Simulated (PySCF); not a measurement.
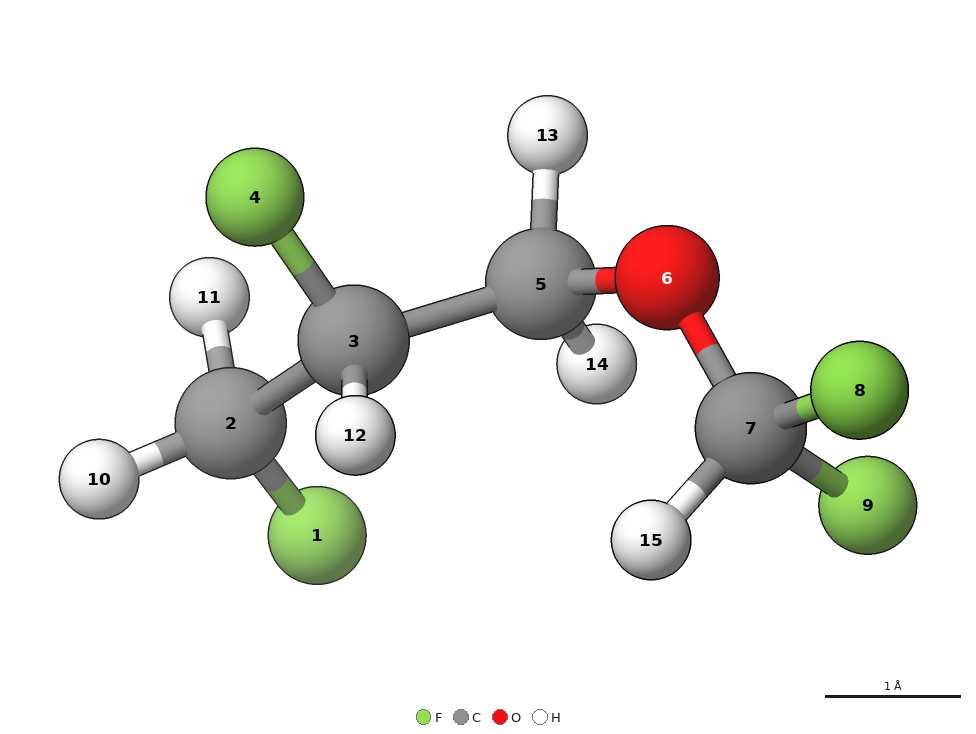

The view is orthographic, and the bar gives the scale. Geometry: a frame of a GFN2-xTB molecular-dynamics simulation, not a minimum.

Give an XYZ file in the frame of the picture: x to the right, y up, z towards the viewer, origin at the mean of the atomic positions.

```xyz
15
C4H6F4O
F   -1.26  -1.19  -1.84
C   -1.90  -0.35  -1.06
C   -0.99   0.26   0.15
F   -1.72   1.32   0.63
C    0.40   0.68  -0.33
O    1.34   0.73   0.70
C    1.96  -0.39   1.16
F    2.77  -0.11   2.17
F    2.83  -0.96   0.25
H   -2.88  -0.77  -0.84
H   -2.06   0.58  -1.74
H   -0.97  -0.44   1.01
H    0.45   1.78  -0.60
H    0.82   0.09  -1.16
H    1.22  -1.22   1.52
```

Time and hardware: the PBE0/pcSseg-1 NMR shielding run behind this (15 atoms in its input) took 64 s on one thread (processor not recorded).
